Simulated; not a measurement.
Run report: Ge, single-point calculation

The run: single-point calculation of Ge (Pm-3m, 1 atom in the cell). Method and program: DFT, pbe96, plane waves, PAW.

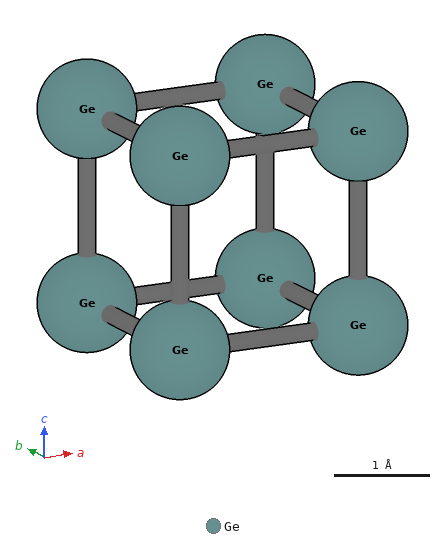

The structure (ball-and-stick view of the cell of the calculation, seen at an oblique angle). An atom can appear more than once, as a periodic image. Near neighbours in the periodic cell (some may lie outside the picture): Ge has 6 Ge at 2.12 Å.

### Outcome

| quantity | value |
| --- | --- |
| outcome | refused by the program |
| space group (tolerance 0.01 Å) | Pm-3m (221) |
| hardware | 1 thread of Arm Neoverse V2, 112 GiB of memory available, shared host |

### Diagnosis

A setting was made wrong on purpose: an unknown functional (`hamiltonian.xc`). The program refused the input: “YAML parse error: error: line 14 column 7: hamiltonian.xc: unknown variant `pbe96`, expected one of `lda`, `lda-pw`, `pw92`, `pbe`, `pbesol`, `rpbe`, `revpbe`, `blyp`, `pbe0`, `revpbe0`, `b3lyp`, `b3lyp5`, `hse06`, `wpbeh`, `hiss`, `lc_wpbe`, `cam_b3lyp`, `hf`, `r2scan`, `r2scanh`, `r2scan0`, `r2scan50` --> …”

### The input
```yaml
crystal:
  lattice:
    - [2.1160103661, 0.0, 0.0]
    - [0.0, 2.1160103661, 0.0]
    - [0.0, 0.0, 2.1160103661]
  atoms:
    - { symbol: Ge, position: [0.0, 0.0, 0.0] }
kpoints:
  mp_grid: { grid: [15, 15, 15] }
scf:
  occupations: { method: fermi_dirac, width: 0.1 }
  max_iter: 60
hamiltonian:
  xc: pbe96
  pseudopotentials: { kind: paw }
output:
  forces: true
  stress: true
  eigenvalues: true
  populations: true
```

Launched with:
```bash
dft run input.yaml --threads 1 --pin off --max-ram 2048MiB --backend cpu --events-out ev --progress --plain --runs-dir out
```

### Output
```
Error: YAML parse error: error: line 14 column 7: hamiltonian.xc: unknown variant `pbe96`, expected one of `lda`, `lda-pw`, `pw92`, `pbe`, `pbesol`, `rpbe`, `revpbe`, `blyp`, `pbe0`, `revpbe0`, `b3lyp`, `b3lyp5`, `hse06`, `wpbeh`, `hiss`, `lc_wpbe`, `cam_b3lyp`, `hf`, `r2scan`, `r2scanh`, `r2scan0`, `r2scan50`
  --> <input>:14:7
   |
12 |   max_iter: 60
13 | hamiltonian:
14 |   xc: pbe96
   |       ^ hamiltonian.xc: unknown variant `pbe96`, expected one of `lda`, `lda-pw`, `pw92`, `pbe`, `pbesol`, `rpbe`, `revpbe`, `blyp`, `pbe0`, `revpbe0`, `b3lyp`, `b3lyp5`, `hse06`, `wpbeh`, `hiss`, `lc_wpbe`, `cam_b3lyp`, `hf`, `r2scan`, `r2scanh`, `r2scan0`, `r2scan50`
15 |   pseudopotentials: { kind: paw }
16 | output:
   |
```

Cost: the run behind this lasted 0.02 s of wall time on one thread of Arm Neoverse V2. The machine was shared, so the time is rough. The program was a development build.
